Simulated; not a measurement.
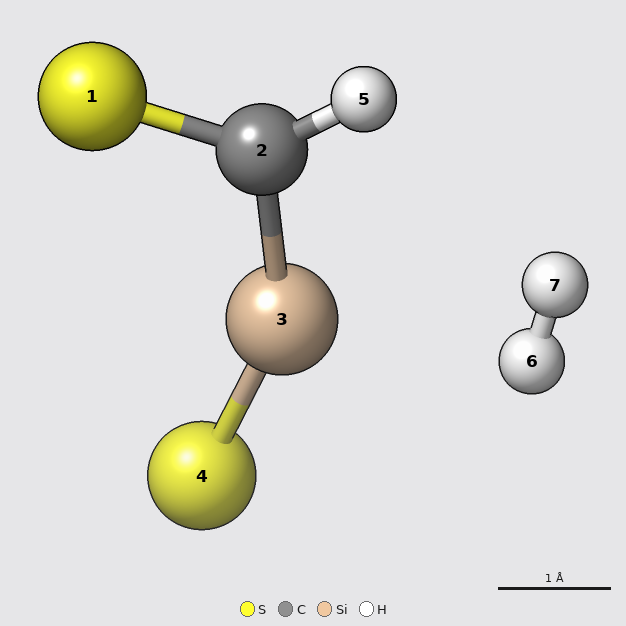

Numbered structure. The species has charge +1 and is a spin singlet. The geometry was computed by an optimisation with PBE-D4/def2-SVP. No frequency run is at hand to confirm it as a minimum.

**How are the neighbours of atom 3 arranged?**

Si3 has 2 neighbours (C2 at 1.90, S4 at 1.93 Å); the arrangement is bent.

**What is the geometry at C2?**

C2 has 3 neighbours (S1 at 1.61, Si3 at 1.90, H5 at 1.11 Å); the arrangement is trigonal planar.

**What is the dihedral angle S1–C2–Si3–S4?**

1° in size, that is syn (eclipsed).

Timing: the run behind this (7 atoms in its input) took 20 s on 2 threads of Arm Neoverse V1. The host was shared with other jobs. The program was a development build.
